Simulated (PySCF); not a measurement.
NMR shielding calculation, with input and output: CH8BOP

CH8BOP, computed with GIAO PBE0/pcSseg-1 NMR shielding, non-relativistic, gas phase (PySCF 2.14.0).

The geometry comes from this level: GFN2-xTB, MD frame at 250 fs, 200 K. It belongs to a series of runs on one base structure; here: MD frame at 250 fs, 200 K. Figures and captions count atoms from 1; the log counts them from 0 in places.

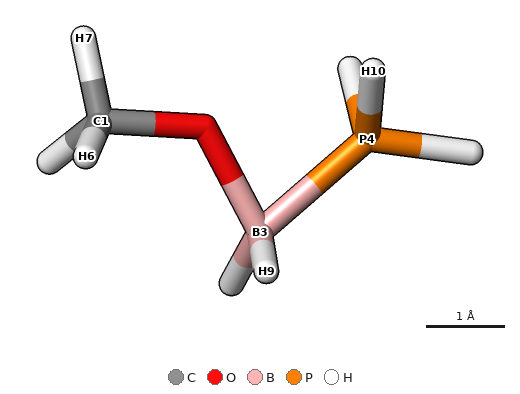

*The structure as given in the input (stick view, seen at a tilt; atoms are numbered from 1 in the order of the input).*

## Summary

```json
{"quantity": "outcome", "value": "converged"}
{"quantity": "total energy", "value": "−483.975990 hartree"}
{"quantity": "HOMO", "value": "−6.66 eV"}
{"quantity": "LUMO", "value": "0.58 eV"}
{"quantity": "dipole moment", "value": "2.70 D"}
{"quantity": "isotropic shielding, C", "value": "125.9 ppm"}
{"quantity": "isotropic shielding, O", "value": "324.4 ppm"}
{"quantity": "isotropic shielding, B", "value": "119.6 ppm"}
{"quantity": "isotropic shielding, P", "value": "491.5 ppm"}
{"quantity": "isotropic shielding, H", "value": "27.2 to 29.3 ppm"}
{"quantity": "hardware", "value": "1 CPU thread, shared host"}
{"quantity": "wall time", "value": "11 s"}
{"quantity": "peak memory", "value": "0.52 GiB"}
```

## The input
```
{"job": {"kind": "nmr", "xc": "PBE0", "basis": "pcSseg-1", "pop": false}, "charge": 0, "multiplicity": 1}
C     -2.192100     0.886200     0.646800
O     -0.842800     0.578900     0.556600
B     -0.309900    -0.877400     0.725700
P      1.274200     0.051600     0.363400
H     -2.842200     0.288900     0.010700
H     -2.570800     0.701200     1.666900
H     -2.259900     1.954500     0.416300
H     -0.663500    -1.687800    -0.018400
H     -0.426300    -1.130300     1.851300
H      1.352500     1.147500     1.207400
H      2.600100    -0.348600     0.315900
H      1.318500     0.695100    -0.891900
```

The first line tells a small driver script what to run in PySCF; the rest is the geometry in Å.

Command:
```bash
OMP_NUM_THREADS=1 python <driver script> task.json out
```

## What the program printed
```
coarse grid: 9848 points
cycle   1  E = -483.8547014339  dE =  3.529e-01  |g| = 6.356e-01  |ddm| = 2.829e+00
cycle   2  E = -483.7088244130  dE =  1.459e-01  |g| = 1.079e+00  |ddm| = 2.795e+00
cycle   3  E = -483.9412775021  dE = -2.325e-01  |g| = 8.477e-02  |ddm| = 2.132e+00
cycle   4  E = -483.9427075488  dE = -1.430e-03  |g| = 3.508e-02  |ddm| = 1.239e-01
cycle   5  E = -483.9430627183  dE = -3.552e-04  |g| = 4.251e-03  |ddm| = 4.140e-02
cycle   6  E = -483.9430670621  dE = -4.344e-06  |g| = 7.929e-04  |ddm| = 7.359e-03
final grid: 88528 points
cycle   7  E = -483.9759724096  dE = -2.952e-05  |g| = 9.419e-03  |ddm| = 2.582e-02
cycle   8  E = -483.9759600300  dE =  1.238e-05  |g| = 1.279e-02  |ddm| = 1.459e-02
cycle   9  E = -483.9759892984  dE = -2.927e-05  |g| = 1.580e-03  |ddm| = 1.092e-02
cycle  10  E = -483.9759898653  dE = -5.669e-07  |g| = 1.359e-04  |ddm| = 2.232e-03
cycle  11  E = -483.9759898700  dE = -4.692e-09  |g| = 4.337e-05  |ddm| = 2.149e-04
cycle  12  E = -483.9759898704  dE = -3.927e-10  |g| = 1.389e-05  |ddm| = 4.830e-05
```

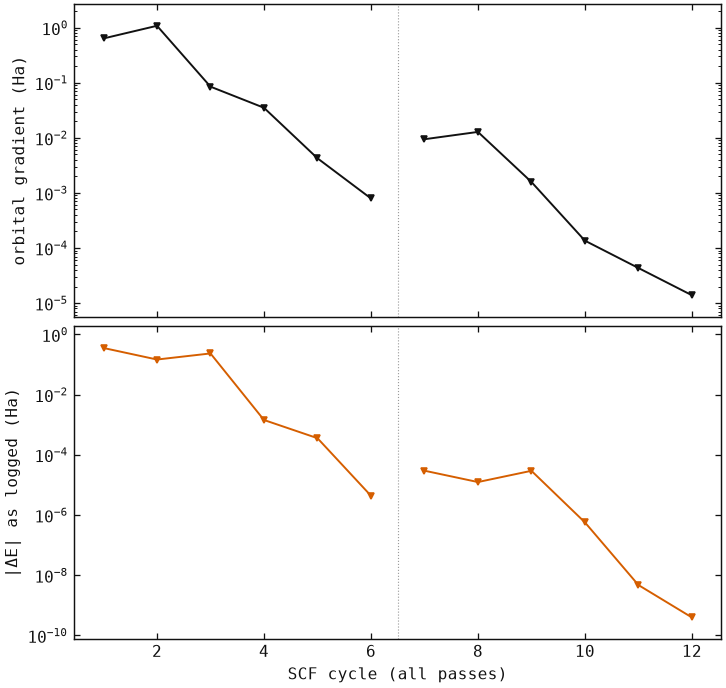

*Convergence of the self-consistent field: orbital gradient and size of the energy change against the SCF cycle. The dotted line marks the change from a coarse to the final integration grid.*

The first 6 cycles use a coarse grid, the final grid takes over at cycle 7, and the field converges after 12 cycles in all.

```
converged SCF energy = -483.9759898704

GIAO shielding tensors (ppm)
atom      isotropic    diamagn.    paramagn.     s11        s22        s33       span
  0 C      125.885     238.926    -113.041     92.212     99.736    185.708     93.496
  1 O      324.382     405.588     -81.205    266.535    318.335    388.276    121.741
  2 B      119.613     189.993     -70.380     95.871    112.538    150.429     54.559
  3 P      491.474     966.658    -475.184    440.558    479.976    553.889    113.331
  4 H       28.271      28.613      -0.342     24.397     25.677     34.738     10.341
  5 H       27.904      27.901       0.003     23.860     25.458     34.396     10.536
  6 H       27.470      28.300      -0.830     22.646     24.985     34.778     12.132
  7 H       29.252      30.417      -1.165     27.439     28.288     32.030      4.590
  8 H       29.103      30.950      -1.847     27.114     27.773     32.422      5.308
  9 H       27.390      29.984      -2.595     22.645     26.087     33.437     10.792
 10 H       27.995      29.099      -1.104     23.654     23.786     36.544     12.890
 11 H       27.191      29.799      -2.608     23.323     25.187     33.062      9.739
```

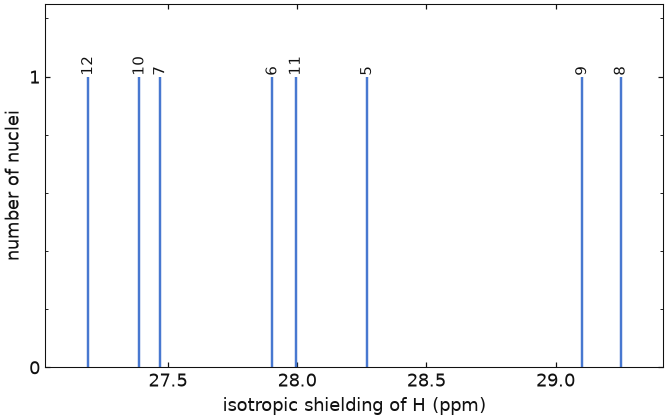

*Isotropic shieldings of the hydrogen nuclei in this fixed geometry, labelled by atom number; shielding grows to the right, so chemical shift grows to the left.*

The least shielded is H12 (27.2 ppm), the most shielded H8 (29.3 ppm).

Hardware: one thread of Arm Neoverse N1. The machine was shared with other jobs.
